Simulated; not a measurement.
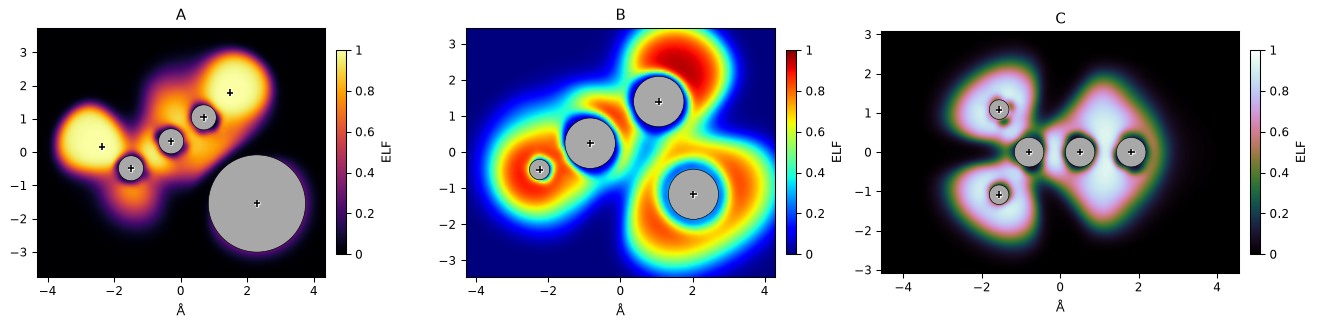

The ELF of 3 systems, each on a plane through atoms (crosses mark nuclei in the plane; grey discs cover the cores).

These are results of an electronic-structure code, isolated molecule in a Gaussian basis; Kohn-Sham density functional theory, functional PBE0, not measurements.

System 1: C3HF3 (SMILES FC=C=C(F)F), the plane of atoms C2, C3 and F5. Geometry: B3LYP/6-31G*.

```xyz
7

C    -1.1965    0.7029   -1.2688
C    -0.8204   -0.3671   -0.6266
C    -0.4536   -1.4250    0.0348
F    -1.0141    0.8728   -2.5927
F     0.7269   -1.5901    0.6189
F    -1.2061   -2.4999    0.2358
H    -1.6898    1.5631   -0.8222
```

System 2: IOSi2 (charge −1), the molecular plane. Geometry: PBE-D3(BJ)/def2-SVPD; core potentials replace the inner electrons of I.

```xyz
4

I     0.4613   -0.0808    2.3434
O    -0.5690   -1.3895   -1.6421
Si   -0.6571   -0.1648   -0.6469
Si   -0.8506    1.6336    0.6475
```

System 3: C3H6K (charge +1), the plane of atoms C1, C2 and K4. Geometry: PBE0-D3(BJ)/def2-SVP.

```xyz
10

C    -0.0364   -0.1205   -0.8226
C    -0.8795   -0.7505   -0.2140
C     0.9371    0.6329   -1.5959
K     0.9659   -0.4440    2.1837
H    -0.1483    2.3796    1.8864
H    -1.6962   -1.3135    0.2089
H     0.5048    0.8849   -2.5769
H    -0.5007    1.9816    1.3395
H     1.8517    0.0484   -1.7779
H     1.2091    1.5808   -1.1058
```

Question: Which map belongs to which system?

Answer: Panel A is system 3, C3H6K: the plane holds C, K and H. C–C (1.22 Å): the ELF peaks at about 0.85 between the atoms: a short, multiple covalent bond. Panel B is system 2, IOSi2: the plane holds I, O and Si. Si–O (1.58 Å): the ELF peaks at about 0.80 between the atoms: a short, strongly polar bond. Panel C is system 1, C3HF3: the plane holds C and F. C–C (1.30 Å): the ELF peaks at about 0.90 between the atoms: a short, multiple covalent bond.

Timing: 3 timed runs behind this (inputs of 4 to 10 atoms) took 20 to 32 s of wall time each, on 1 to 2 threads of AMD EPYC (Zen 3). Launch command of the longest: `dft run input.yaml --threads 1 --pin off --max-ram 2610MiB --events-out events.jsonl --progress --plain --runs-dir runs`. The hosts were shared with other jobs. The program was a development build.
